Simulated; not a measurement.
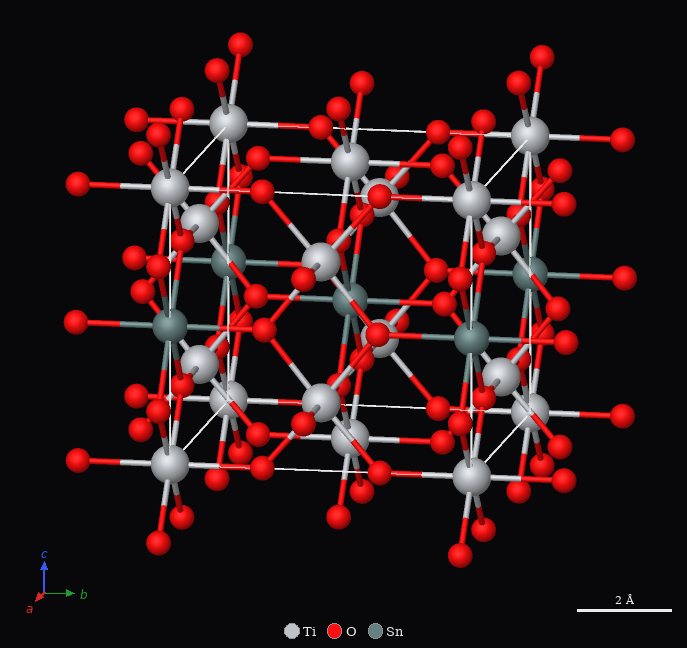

Ball-and-stick model, viewed slightly off an axis. The conventional unit cell is drawn as a box. A few atoms beyond the faces are included.

Ti₃SnO₈, space group Cmmm (No. 65), a = 6.559 Å, b = 6.560 Å, c = 6.039 Å, α = 90.00°, β = 90.00°, γ = 90.00°. The initial geometry was a structure type filled with these elements by a generator (whether the compound takes this form wasn't checked). Earlier steps of the study may have refined or changed the cell and positions. It was run through an electronic-structure code as a DFT input.

This one geometry was computed with an electronic-structure code (DFT, plane waves, PAW) at five levels of theory: PBE with spin-orbit coupling, PBE, HSE06, r2SCAN and PBE0. It was relaxed beforehand with r2SCAN.

Which level gives the highest pressure at this volume, and what does that say about its equilibrium volume?

Highest: PBE with spin-orbit coupling (6.0 GPa) and PBE (6.0 GPa), which points to the largest equilibrium volume. Lowest, with the smallest volume: HSE06 (-2.5 GPa) and PBE0 (-2.6 GPa). Levels within 0.5 GPa of each other can't be told apart.

How does the band gap change with the level of theory?

PBE: a gap of 1.76 eV, direct; PBE with spin-orbit coupling: a gap of 1.77 eV, direct; r2SCAN: a gap of 2.18 eV, direct; HSE06: a gap of 3.36 eV, direct; PBE0: a gap of 4.12 eV, direct.

Collect the results in a table.

| level | cutoff (eV) | k-mesh of the run's cell | gap (eV) | pressure (GPa) |
| --- | --- | --- | --- | --- |
| PBE with spin-orbit coupling | 420 | 6×6×4 | 1.77 | 6.0 |
| PBE | 420 | 6×6×4 | 1.76 | 6.0 |
| HSE06 | 420 | 4×4×4 | 3.36 | -2.5 |
| r2SCAN | 500 | 6×6×4 | 2.18 | 0.0 |
| PBE0 | 420 | 4×4×4 | 4.12 | -2.6 |

Gaps are taken on the k-mesh, the band path or extra points of each run.

Cost: 5 timed runs behind this (inputs of 12 atoms) took 12 to 99 s of wall time each (median 20 s), on one NVIDIA H100 GPU, with 2 threads of AMD EPYC 7R13 (Zen 3). Among them: r2SCAN single point, 12 s; PBE band structure, 20 s; HSE06 single point, 98 s; PBE0 single point, 99 s. Each time covers all that its run computed. The hosts were shared with other jobs. The program was a development build.
